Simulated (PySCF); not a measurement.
**Run report: C6H13BO3, single-point calculation**

C6H13BO3, computed with PBE0/def2-SVP single-point energy, gas phase (PySCF 2.14.0).

The geometry comes from this level: GFN2-xTB.

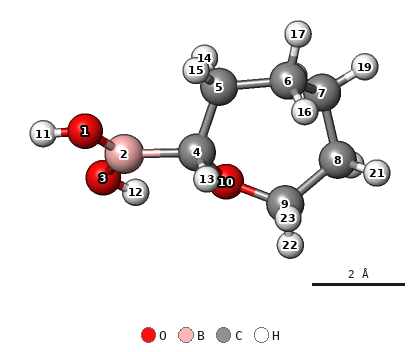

Fig. 1: The structure as given in the input (ball-and-stick view, seen at a tilt; atoms are numbered from 1 in the order of the input).

## Input
```
{"job": {"xc": "PBE0", "basis": "def2-SVP", "kind": "sp"}, "charge": 0, "multiplicity": 1}
O      3.345413    -1.159803    -0.399241
B      2.505343    -0.132073    -0.623231
O      2.834987     0.843282    -1.499002
C      1.091368    -0.078017     0.162101
C      0.248673    -1.331696    -0.121464
C     -1.159269    -1.295475     0.472896
C     -2.052692    -0.271634    -0.230950
C     -1.969205     1.140732     0.350731
C     -0.536025     1.609468     0.656388
O      0.450064     1.138736    -0.230936
H      4.155445    -1.116050    -0.910474
H      2.155383     1.517150    -1.572122
H      1.267885    -0.036282     1.249707
H      0.169680    -1.466198    -1.202439
H      0.804420    -2.180528     0.279533
H     -1.113621    -1.083960     1.543179
H     -1.598527    -2.288881     0.352743
H     -1.773755    -0.237378    -1.285910
H     -3.095358    -0.593761    -0.177940
H     -2.431487     1.827777    -0.360484
H     -2.539445     1.193320     1.280810
H     -0.499358     2.703373     0.593817
H     -0.264671     1.324882     1.682365
```

The first line tells a small driver script what to run in PySCF; the rest is the geometry in Å.

Run on 1 CPU thread, shared host.

Command:
```bash
OMP_NUM_THREADS=1 python <driver script> task.json out
```

## The program's output
```
coarse grid: 18920 points
cycle   1  E = -485.9219150631  dE =  1.314e+00  |g| = 9.472e-01  |ddm| = 4.891e+00
cycle   2  E = -485.7955524942  dE =  1.264e-01  |g| = 1.267e+00  |ddm| = 2.048e+00
cycle   3  E = -486.0965123449  dE = -3.010e-01  |g| = 9.357e-02  |ddm| = 1.257e+00
cycle   4  E = -486.0980424825  dE = -1.530e-03  |g| = 4.314e-02  |ddm| = 1.301e-01
cycle   5  E = -486.0984169702  dE = -3.745e-04  |g| = 1.237e-02  |ddm| = 5.179e-02
cycle   6  E = -486.0984445810  dE = -2.761e-05  |g| = 3.024e-03  |ddm| = 1.456e-02
cycle   7  E = -486.0984463929  dE = -1.812e-06  |g| = 8.302e-04  |ddm| = 4.196e-03
final grid: 181920 points
cycle   8  E = -486.1878280645  dE = -7.020e-05  |g| = 1.318e-02  |ddm| = 5.517e-02
cycle   9  E = -486.1877954809  dE =  3.258e-05  |g| = 1.846e-02  |ddm| = 2.880e-02
cycle  10  E = -486.1878664092  dE = -7.093e-05  |g| = 1.202e-03  |ddm| = 1.672e-02
cycle  11  E = -486.1878667071  dE = -2.979e-07  |g| = 3.897e-04  |ddm| = 1.923e-03
cycle  12  E = -486.1878667372  dE = -3.008e-08  |g| = 8.343e-05  |ddm| = 5.283e-04
cycle  13  E = -486.1878667384  dE = -1.198e-09  |g| = 3.466e-05  |ddm| = 1.155e-04
cycle  14  E = -486.1878667386  dE = -2.315e-10  |g| = 5.583e-06  |ddm| = 3.304e-05
```

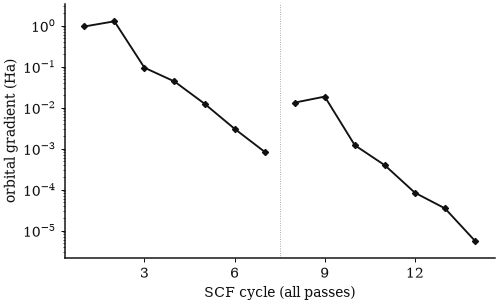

Fig. 2: Convergence of the self-consistent field: orbital gradient against the SCF cycle. The dotted line marks the change from a coarse to the final integration grid. The first 7 cycles use a coarse grid, the final grid takes over at cycle 8, and the field converges after 14 cycles in all.

```
converged SCF energy = -486.1878667386
```

## Summary

- outcome: converged
- total energy: −486.187867 hartree
- HOMO: −7.11 eV
- LUMO: 1.62 eV
- dipole moment: 0.83 D
- wall time: 16 s
- peak memory: 0.85 GiB

Hardware: one thread of Intel Xeon Platinum 8581C. The machine was shared with other jobs.
